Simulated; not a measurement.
# Molecular dynamics of Ge₂H₆O₂ (part 1 of 3)

- system: Ge₂H₆O₂
- method: RHF/def2-SVP

It belongs to a series of runs on one base structure; here: dynamics from the start. Figures and captions count atoms from 1; the log counts them from 0 in places.

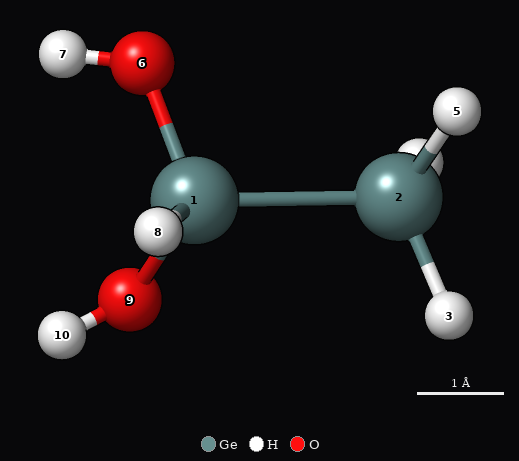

Figure 1. The structure as given in the input (ball-and-stick view, seen on its broad side; atoms are numbered from 1 in the order of the input). Sticks mark near contacts. Bond lengths as drawn: Ge–Ge 2.44 Å, Ge–H 1.53 to 1.54 Å, Ge–O 1.77 Å and H–O 0.94 Å.

### Input
```yaml
crystal:
  periodic: [false, false, false]
  atoms:
    - { symbol: Ge, position_ang: [-0.085444, -0.195693, 0.211609] }
    - { symbol: Ge, position_ang: [0.100683, 0.097087, 2.6278] }
    - { symbol: H, position_ang: [-1.28161, -0.068033, 3.27304] }
    - { symbol: H, position_ang: [1.060371, -0.950812, 3.197905] }
    - { symbol: H, position_ang: [0.629176, 1.502634, 2.940753] }
    - { symbol: O, position_ang: [1.550531, -0.063085, -0.438974] }
    - { symbol: H, position_ang: [1.703482, -0.376124, -1.317398] }
    - { symbol: H, position_ang: [-0.997863, 0.793701, -0.534231] }
    - { symbol: O, position_ang: [-0.694935, -1.822536, -0.114499] }
    - { symbol: H, position_ang: [-1.181691, -1.958739, -0.911905] }
basis:
  gaussian: { orbitals: def2-SVP }
hamiltonian:
  xc: hf
md:
  timestep: 0.5
  n_steps: 250
  ensemble: nvt_langevin
  temperature: 1500.0
  initial_velocities: maxwell_boltzmann
  seed: 122272
  friction: 0.01
  temperature_schedule:
    - { n_steps: 62, end_temperature: 1500.0 }
    - { n_steps: 188, end_temperature: 3000.0 }
```

Launch command:
```bash
dft run input.yaml --threads 4 --pin off --max-ram 5120MiB --backend cpu --events-out ev --progress --plain --runs-dir out
```

### The program's output
```
Engine: dft, aarch64-unknown-linux-gnu
Functional definition: HF
  exchange = exact_x
  correlation = 0
1284 factors; integrals over basis functions are off by at most 3.5e-4 eV
mean field evaluation 1: about -117095.7889 eV, gradient 4.6e1 eV
mean field evaluation 2: about -117095.8324 eV, gradient 4.6e1 eV
mean field evaluation 4: about -117100.0625 eV, gradient 2.9e0 eV
mean field evaluation 8: about -117100.1029 eV, gradient 1.5e-4 eV
mean field -117100.10288767 eV, -4303.3494078213 hartree, gradient 1.6e-5 eV, S^2 0.000000; 0 other end points of the search recorded, 0 dependent functions left out
the calculation of the forces begins
reference -117100.10288767 eV, -4303.3494078213 hartree; 43, 43 occupied and 79, 79 virtual orbitals, 1284 factors
md step     0: t =     0.00 fs  T =  1350.0 K (target 1500.0 K)  F+E_penalty+E_count = -117100.10288767 eV  E_kin = 1.745010 eV  (33 SCF iters)
these checks for a lower state are left out or cut short: starts, cluster_reference, orbital_swaps, neighbouring_geometries, increment
1284 factors; integrals over basis functions are off by at most 3.4e-4 eV
mean field evaluation 16: about -117100.0808 eV, gradient 1.6e-3 eV
mean field -117100.08080649 eV, -4303.3485963531 hartree, gradient 1.8e-5 eV, S^2 0.000000; 0 other end points of the search recorded, 0 dependent functions left out
the calculation of the forces begins
reference -117100.08080649 eV, -4303.3485963531 hartree; 43, 43 occupied and 79, 79 virtual orbitals, 1284 factors
md step     1: t =     0.50 fs  T =  1351.1 K (target 1500.0 K)  F+E_penalty+E_count = -117100.08080649 eV  E_kin = 1.746433 eV  (34 SCF iters)
[... from here on the SCF iterations and repeated set-up lines of each step are left out, up to the last step ...]
md step     2: t =     1.00 fs  T =  1216.8 K (target 1500.0 K)  F+E_penalty+E_count = -117100.01709484 eV  E_kin = 1.572833 eV  (34 SCF iters)
md step     3: t =     1.50 fs  T =  1155.2 K (target 1500.0 K)  F+E_penalty+E_count = -117099.92431967 eV  E_kin = 1.493248 eV  (33 SCF iters)
md step     4: t =     2.00 fs  T =  1090.6 K (target 1500.0 K)  F+E_penalty+E_count = -117099.81964540 eV  E_kin = 1.409656 eV  (33 SCF iters)
md step     5: t =     2.50 fs  T =  1023.3 K (target 1500.0 K)  F+E_penalty+E_count = -117099.71367133 eV  E_kin = 1.322674 eV  (34 SCF iters)
md step     6: t =     3.00 fs  T =   963.8 K (target 1500.0 K)  F+E_penalty+E_count = -117099.60764969 eV  E_kin = 1.245769 eV  (33 SCF iters)
md step     7: t =     3.50 fs  T =   835.5 K (target 1500.0 K)  F+E_penalty+E_count = -117099.51110304 eV  E_kin = 1.079915 eV  (34 SCF iters)
md step     8: t =     4.00 fs  T =   806.3 K (target 1500.0 K)  F+E_penalty+E_count = -117099.42695659 eV  E_kin = 1.042248 eV  (33 SCF iters)
md step     9: t =     4.50 fs  T =   819.2 K (target 1500.0 K)  F+E_penalty+E_count = -117099.34282463 eV  E_kin = 1.058927 eV  (33 SCF iters)
md step    10: t =     5.00 fs  T =   784.2 K (target 1500.0 K)  F+E_penalty+E_count = -117099.26884359 eV  E_kin = 1.013654 eV  (33 SCF iters)
md step    11: t =     5.50 fs  T =   764.5 K (target 1500.0 K)  F+E_penalty+E_count = -117099.22183499 eV  E_kin = 0.988140 eV  (33 SCF iters)
md step    12: t =     6.00 fs  T =   734.2 K (target 1500.0 K)  F+E_penalty+E_count = -117099.19565540 eV  E_kin = 0.949046 eV  (33 SCF iters)
md step    13: t =     6.50 fs  T =   773.6 K (target 1500.0 K)  F+E_penalty+E_count = -117099.17968720 eV  E_kin = 0.999954 eV  (33 SCF iters)
md step    14: t =     7.00 fs  T =   789.8 K (target 1500.0 K)  F+E_penalty+E_count = -117099.16114790 eV  E_kin = 1.020916 eV  (33 SCF iters)
md step    15: t =     7.50 fs  T =   740.9 K (target 1500.0 K)  F+E_penalty+E_count = -117099.13203804 eV  E_kin = 0.957730 eV  (33 SCF iters)
md step    16: t =     8.00 fs  T =   717.5 K (target 1500.0 K)  F+E_penalty+E_count = -117099.09009472 eV  E_kin = 0.927396 eV  (32 SCF iters)
md step    17: t =     8.50 fs  T =   705.1 K (target 1500.0 K)  F+E_penalty+E_count = -117099.02640442 eV  E_kin = 0.911461 eV  (33 SCF iters)
md step    18: t =     9.00 fs  T =   630.9 K (target 1500.0 K)  F+E_penalty+E_count = -117098.94459849 eV  E_kin = 0.815442 eV  (33 SCF iters)
md step    19: t =     9.50 fs  T =   513.9 K (target 1500.0 K)  F+E_penalty+E_count = -117098.85847241 eV  E_kin = 0.664246 eV  (52 SCF iters)
md step    20: t =    10.00 fs  T =   484.3 K (target 1500.0 K)  F+E_penalty+E_count = -117098.77655062 eV  E_kin = 0.625989 eV  (33 SCF iters)
md step    21: t =    10.50 fs  T =   435.0 K (target 1500.0 K)  F+E_penalty+E_count = -117098.70823911 eV  E_kin = 0.562309 eV  (34 SCF iters)
md step    22: t =    11.00 fs  T =   414.3 K (target 1500.0 K)  F+E_penalty+E_count = -117098.65849795 eV  E_kin = 0.535567 eV  (33 SCF iters)
md step    23: t =    11.50 fs  T =   410.5 K (target 1500.0 K)  F+E_penalty+E_count = -117098.63179247 eV  E_kin = 0.530606 eV  (34 SCF iters)
md step    24: t =    12.00 fs  T =   424.6 K (target 1500.0 K)  F+E_penalty+E_count = -117098.63970099 eV  E_kin = 0.548816 eV  (33 SCF iters)
md step    25: t =    12.50 fs  T =   398.0 K (target 1500.0 K)  F+E_penalty+E_count = -117098.67843165 eV  E_kin = 0.514454 eV  (33 SCF iters)
md step    26: t =    13.00 fs  T =   408.7 K (target 1500.0 K)  F+E_penalty+E_count = -117098.75004068 eV  E_kin = 0.528285 eV  (33 SCF iters)
md step    27: t =    13.50 fs  T =   523.4 K (target 1500.0 K)  F+E_penalty+E_count = -117098.85270068 eV  E_kin = 0.676590 eV  (32 SCF iters)
md step    28: t =    14.00 fs  T =   597.6 K (target 1500.0 K)  F+E_penalty+E_count = -117098.96627735 eV  E_kin = 0.772475 eV  (33 SCF iters)
md step    29: t =    14.50 fs  T =   744.8 K (target 1500.0 K)  F+E_penalty+E_count = -117099.07965164 eV  E_kin = 0.962731 eV  (33 SCF iters)
md step    30: t =    15.00 fs  T =   833.5 K (target 1500.0 K)  F+E_penalty+E_count = -117099.18236433 eV  E_kin = 1.077331 eV  (33 SCF iters)
md step    31: t =    15.50 fs  T =   889.6 K (target 1500.0 K)  F+E_penalty+E_count = -117099.26765006 eV  E_kin = 1.149906 eV  (33 SCF iters)
md step    32: t =    16.00 fs  T =   922.9 K (target 1500.0 K)  F+E_penalty+E_count = -117099.33659158 eV  E_kin = 1.193004 eV  (33 SCF iters)
md step    33: t =    16.50 fs  T =  1001.1 K (target 1500.0 K)  F+E_penalty+E_count = -117099.38715381 eV  E_kin = 1.294026 eV  (33 SCF iters)
md step    34: t =    17.00 fs  T =   963.2 K (target 1500.0 K)  F+E_penalty+E_count = -117099.41781345 eV  E_kin = 1.244999 eV  (33 SCF iters)
md step    35: t =    17.50 fs  T =  1018.4 K (target 1500.0 K)  F+E_penalty+E_count = -117099.43469548 eV  E_kin = 1.316394 eV  (32 SCF iters)
md step    36: t =    18.00 fs  T =  1067.0 K (target 1500.0 K)  F+E_penalty+E_count = -117099.43969383 eV  E_kin = 1.379200 eV  (33 SCF iters)
md step    37: t =    18.50 fs  T =  1030.4 K (target 1500.0 K)  F+E_penalty+E_count = -117099.44986325 eV  E_kin = 1.331904 eV  (33 SCF iters)
md step    38: t =    19.00 fs  T =  1059.0 K (target 1500.0 K)  F+E_penalty+E_count = -117099.47673706 eV  E_kin = 1.368839 eV  (33 SCF iters)
md step    39: t =    19.50 fs  T =  1103.6 K (target 1500.0 K)  F+E_penalty+E_count = -117099.51389119 eV  E_kin = 1.426574 eV  (33 SCF iters)
md step    40: t =    20.00 fs  T =  1159.9 K (target 1500.0 K)  F+E_penalty+E_count = -117099.55029149 eV  E_kin = 1.499286 eV  (32 SCF iters)
md step    41: t =    20.50 fs  T =  1321.0 K (target 1500.0 K)  F+E_penalty+E_count = -117099.57689100 eV  E_kin = 1.707533 eV  (34 SCF iters)
md step    42: t =    21.00 fs  T =  1297.4 K (target 1500.0 K)  F+E_penalty+E_count = -117099.59226673 eV  E_kin = 1.677000 eV  (34 SCF iters)
md step    43: t =    21.50 fs  T =  1307.5 K (target 1500.0 K)  F+E_penalty+E_count = -117099.59786790 eV  E_kin = 1.690042 eV  (34 SCF iters)
md step    44: t =    22.00 fs  T =  1294.4 K (target 1500.0 K)  F+E_penalty+E_count = -117099.59140282 eV  E_kin = 1.673148 eV  (34 SCF iters)
md step    45: t =    22.50 fs  T =  1252.6 K (target 1500.0 K)  F+E_penalty+E_count = -117099.57471533 eV  E_kin = 1.619094 eV  (34 SCF iters)
md step    46: t =    23.00 fs  T =  1332.7 K (target 1500.0 K)  F+E_penalty+E_count = -117099.54532597 eV  E_kin = 1.722675 eV  (34 SCF iters)
md step    47: t =    23.50 fs  T =  1311.6 K (target 1500.0 K)  F+E_penalty+E_count = -117099.49724201 eV  E_kin = 1.695394 eV  (34 SCF iters)
md step    48: t =    24.00 fs  T =  1224.4 K (target 1500.0 K)  F+E_penalty+E_count = -117099.42905504 eV  E_kin = 1.582628 eV  (34 SCF iters)
md step    49: t =    24.50 fs  T =  1181.7 K (target 1500.0 K)  F+E_penalty+E_count = -117099.34034037 eV  E_kin = 1.527493 eV  (34 SCF iters)
md step    50: t =    25.00 fs  T =  1129.1 K (target 1500.0 K)  F+E_penalty+E_count = -117099.23515795 eV  E_kin = 1.459526 eV  (34 SCF iters)
md step    51: t =    25.50 fs  T =  1048.0 K (target 1500.0 K)  F+E_penalty+E_count = -117099.11630604 eV  E_kin = 1.354601 eV  (35 SCF iters)
md step    52: t =    26.00 fs  T =   928.3 K (target 1500.0 K)  F+E_penalty+E_count = -117098.99955708 eV  E_kin = 1.199929 eV  (34 SCF iters)
md step    53: t =    26.50 fs  T =   841.9 K (target 1500.0 K)  F+E_penalty+E_count = -117098.90389880 eV  E_kin = 1.088222 eV  (34 SCF iters)
md step    54: t =    27.00 fs  T =   760.7 K (target 1500.0 K)  F+E_penalty+E_count = -117098.82882903 eV  E_kin = 0.983237 eV  (34 SCF iters)
md step    55: t =    27.50 fs  T =   768.2 K (target 1500.0 K)  F+E_penalty+E_count = -117098.77512003 eV  E_kin = 0.992999 eV  (34 SCF iters)
md step    56: t =    28.00 fs  T =   762.0 K (target 1500.0 K)  F+E_penalty+E_count = -117098.74253475 eV  E_kin = 0.984926 eV  (35 SCF iters)
md step    57: t =    28.50 fs  T =   743.0 K (target 1500.0 K)  F+E_penalty+E_count = -117098.71933846 eV  E_kin = 0.960443 eV  (35 SCF iters)
md step    58: t =    29.00 fs  T =   753.6 K (target 1500.0 K)  F+E_penalty+E_count = -117098.69525301 eV  E_kin = 0.974109 eV  (35 SCF iters)
md step    59: t =    29.50 fs  T =   718.1 K (target 1500.0 K)  F+E_penalty+E_count = -117098.66058533 eV  E_kin = 0.928249 eV  (35 SCF iters)
md step    60: t =    30.00 fs  T =   740.6 K (target 1500.0 K)  F+E_penalty+E_count = -117098.61468493 eV  E_kin = 0.957312 eV  (36 SCF iters)
md step    61: t =    30.50 fs  T =   729.7 K (target 1500.0 K)  F+E_penalty+E_count = -117098.55522930 eV  E_kin = 0.943151 eV  (36 SCF iters)
md step    62: t =    31.00 fs  T =   660.1 K (target 1500.0 K)  F+E_penalty+E_count = -117098.48437198 eV  E_kin = 0.853283 eV  (37 SCF iters)
md step    63: t =    31.50 fs  T =   623.6 K (target 1504.0 K)  F+E_penalty+E_count = -117098.41768693 eV  E_kin = 0.806075 eV  (36 SCF iters)
md step    64: t =    32.00 fs  T =   514.3 K (target 1512.0 K)  F+E_penalty+E_count = -117098.37422834 eV  E_kin = 0.664730 eV  (36 SCF iters)
md step    65: t =    32.50 fs  T =   524.1 K (target 1519.9 K)  F+E_penalty+E_count = -117098.35865890 eV  E_kin = 0.677503 eV  (37 SCF iters)
md step    66: t =    33.00 fs  T =   518.2 K (target 1527.9 K)  F+E_penalty+E_count = -117098.35482079 eV  E_kin = 0.669771 eV  (36 SCF iters)
md step    67: t =    33.50 fs  T =   562.4 K (target 1535.9 K)  F+E_penalty+E_count = -117098.34833383 eV  E_kin = 0.727022 eV  (37 SCF iters)
md step    68: t =    34.00 fs  T =   589.3 K (target 1543.9 K)  F+E_penalty+E_count = -117098.33861788 eV  E_kin = 0.761788 eV  (35 SCF iters)
md step    69: t =    34.50 fs  T =   550.6 K (target 1551.9 K)  F+E_penalty+E_count = -117098.33453178 eV  E_kin = 0.711727 eV  (36 SCF iters)
md step    70: t =    35.00 fs  T =   609.6 K (target 1559.8 K)  F+E_penalty+E_count = -117098.35760566 eV  E_kin = 0.787907 eV  (37 SCF iters)
md step    71: t =    35.50 fs  T =   674.0 K (target 1567.8 K)  F+E_penalty+E_count = -117098.42342793 eV  E_kin = 0.871187 eV  (59 SCF iters)
md step    72: t =    36.00 fs  T =   750.9 K (target 1575.8 K)  F+E_penalty+E_count = -117098.52851408 eV  E_kin = 0.970668 eV  (36 SCF iters)
md step    73: t =    36.50 fs  T =   774.5 K (target 1583.8 K)  F+E_penalty+E_count = -117098.64826385 eV  E_kin = 1.001124 eV  (36 SCF iters)
md step    74: t =    37.00 fs  T =   929.6 K (target 1591.8 K)  F+E_penalty+E_count = -117098.76716673 eV  E_kin = 1.201642 eV  (36 SCF iters)
md step    75: t =    37.50 fs  T =  1081.5 K (target 1599.7 K)  F+E_penalty+E_count = -117098.88150297 eV  E_kin = 1.397885 eV  (36 SCF iters)
md step    76: t =    38.00 fs  T =  1153.7 K (target 1607.7 K)  F+E_penalty+E_count = -117098.97981104 eV  E_kin = 1.491292 eV  (36 SCF iters)
md step    77: t =    38.50 fs  T =  1192.7 K (target 1615.7 K)  F+E_penalty+E_count = -117099.05068402 eV  E_kin = 1.541728 eV  (36 SCF iters)
md step    78: t =    39.00 fs  T =  1213.4 K (target 1623.7 K)  F+E_penalty+E_count = -117099.09277962 eV  E_kin = 1.568435 eV  (36 SCF iters)
md step    79: t =    39.50 fs  T =  1268.0 K (target 1631.6 K)  F+E_penalty+E_count = -117099.12466641 eV  E_kin = 1.638994 eV  (35 SCF iters)
md step    80: t =    40.00 fs  T =  1282.8 K (target 1639.6 K)  F+E_penalty+E_count = -117099.15917591 eV  E_kin = 1.658179 eV  (35 SCF iters)
md step    81: t =    40.50 fs  T =  1376.5 K (target 1647.6 K)  F+E_penalty+E_count = -117099.19688211 eV  E_kin = 1.779225 eV  (35 SCF iters)
md step    82: t =    41.00 fs  T =  1486.5 K (target 1655.6 K)  F+E_penalty+E_count = -117099.23524856 eV  E_kin = 1.921402 eV  (34 SCF iters)
md step    83: t =    41.50 fs  T =  1400.7 K (target 1663.6 K)  F+E_penalty+E_count = -117099.25948387 eV  E_kin = 1.810531 eV  (34 SCF iters)
md step    84: t =    42.00 fs  T =  1426.1 K (target 1671.5 K)  F+E_penalty+E_count = -117099.26808549 eV  E_kin = 1.843328 eV  (34 SCF iters)
md step    85: t =    42.50 fs  T =  1387.3 K (target 1679.5 K)  F+E_penalty+E_count = -117099.26700564 eV  E_kin = 1.793231 eV  (34 SCF iters)
md step    86: t =    43.00 fs  T =  1470.7 K (target 1687.5 K)  F+E_penalty+E_count = -117099.27032965 eV  E_kin = 1.901033 eV  (34 SCF iters)
md step    87: t =    43.50 fs  T =  1414.3 K (target 1695.5 K)  F+E_penalty+E_count = -117099.29190170 eV  E_kin = 1.828062 eV  (34 SCF iters)
md step    88: t =    44.00 fs  T =  1443.9 K (target 1703.5 K)  F+E_penalty+E_count = -117099.32297345 eV  E_kin = 1.866348 eV  (33 SCF iters)
md step    89: t =    44.50 fs  T =  1398.5 K (target 1711.4 K)  F+E_penalty+E_count = -117099.34184082 eV  E_kin = 1.807641 eV  (32 SCF iters)
md step    90: t =    45.00 fs  T =  1324.0 K (target 1719.4 K)  F+E_penalty+E_count = -117099.33523140 eV  E_kin = 1.711356 eV  (33 SCF iters)
md step    91: t =    45.50 fs  T =  1338.3 K (target 1727.4 K)  F+E_penalty+E_count = -117099.29975120 eV  E_kin = 1.729943 eV  (33 SCF iters)
md step    92: t =    46.00 fs  T =  1359.3 K (target 1735.4 K)  F+E_penalty+E_count = -117099.23858744 eV  E_kin = 1.757088 eV  (33 SCF iters)
md step    93: t =    46.50 fs  T =  1327.9 K (target 1743.4 K)  F+E_penalty+E_count = -117099.15822620 eV  E_kin = 1.716382 eV  (34 SCF iters)
md step    94: t =    47.00 fs  T =  1303.1 K (target 1751.3 K)  F+E_penalty+E_count = -117099.06571197 eV  E_kin = 1.684398 eV  (34 SCF iters)
md step    95: t =    47.50 fs  T =  1296.7 K (target 1759.3 K)  F+E_penalty+E_count = -117098.97042810 eV  E_kin = 1.676154 eV  (34 SCF iters)
md step    96: t =    48.00 fs  T =  1203.5 K (target 1767.3 K)  F+E_penalty+E_count = -117098.87271328 eV  E_kin = 1.555579 eV  (34 SCF iters)
md step    97: t =    48.50 fs  T =  1029.4 K (target 1775.3 K)  F+E_penalty+E_count = -117098.78491835 eV  E_kin = 1.330544 eV  (34 SCF iters)
md step    98: t =    49.00 fs  T =  1028.0 K (target 1783.2 K)  F+E_penalty+E_count = -117098.72165771 eV  E_kin = 1.328737 eV  (32 SCF iters)
md step    99: t =    49.50 fs  T =   990.0 K (target 1791.2 K)  F+E_penalty+E_count = -117098.68273554 eV  E_kin = 1.279613 eV  (32 SCF iters)
md step   100: t =    50.00 fs  T =   945.9 K (target 1799.2 K)  F+E_penalty+E_count = -117098.66455823 eV  E_kin = 1.222646 eV  (33 SCF iters)
md step   101: t =    50.50 fs  T =   959.9 K (target 1807.2 K)  F+E_penalty+E_count = -117098.65221612 eV  E_kin = 1.240823 eV  (33 SCF iters)
md step   102: t =    51.00 fs  T =   971.8 K (target 1815.2 K)  F+E_penalty+E_count = -117098.63160086 eV  E_kin = 1.256152 eV  (34 SCF iters)
md step   103: t =    51.50 fs  T =  1004.4 K (target 1823.1 K)  F+E_penalty+E_count = -117098.60912461 eV  E_kin = 1.298297 eV  (34 SCF iters)
md step   104: t =    52.00 fs  T =  1058.2 K (target 1831.1 K)  F+E_penalty+E_count = -117098.60455605 eV  E_kin = 1.367833 eV  (34 SCF iters)
md step   105: t =    52.50 fs  T =  1068.2 K (target 1839.1 K)  F+E_penalty+E_count = -117098.63682341 eV  E_kin = 1.380818 eV  (33 SCF iters)
md step   106: t =    53.00 fs  T =  1123.9 K (target 1847.1 K)  F+E_penalty+E_count = -117098.69486452 eV  E_kin = 1.452730 eV  (55 SCF iters)
```

The run behind this (10 atoms in its input) took 4.7 min (wall time) on 4 threads of Arm Neoverse V2, with a peak memory of 0.32 GiB. The host was shared, so the time is rough. The program was a development build.
